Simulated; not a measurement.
# What Cs does to the states of a Ta surface

Cs on a (110) slab of Ta, 4 metal layers, one Cs atom per 2 × 2 cell. Computed with PBE (a plane-wave cutoff of 420 eV and 8 × 8 × 1 k-points). Curves are smoothed (Gaussian, σ = 0.15 eV).

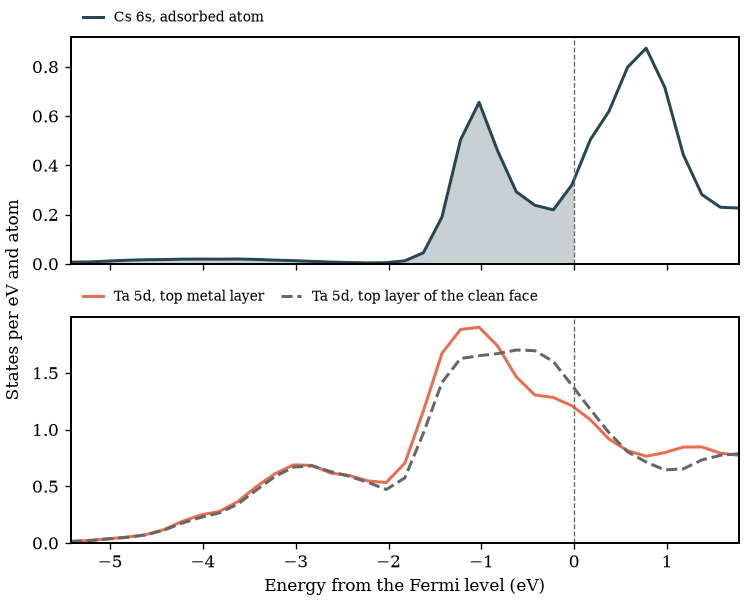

The filled Cs 6s states hold 0.6 electrons and peak at −1.0 eV. Counted from −5.4 eV up, the filled Ta 5d states of the top metal layer are centred at −1.5 eV, much as without Cs.

The run has no spin–orbit coupling, which matters for Ta.

Run times and hardware (PBE, cutoff 420 eV), all on 8 threads of Arm Neoverse V1, shared host:

| run | formula | atoms | k-mesh | wall time |
| --- | --- | --- | --- | --- |
| relaxation of atoms and DOS | Ta | 4 | 16×16×1 | 17 s |
| SCF, states at listed k-points, fields at the nuclei and DOS | CsTa16 | 17 | 8×8×1 | 3.5 min |
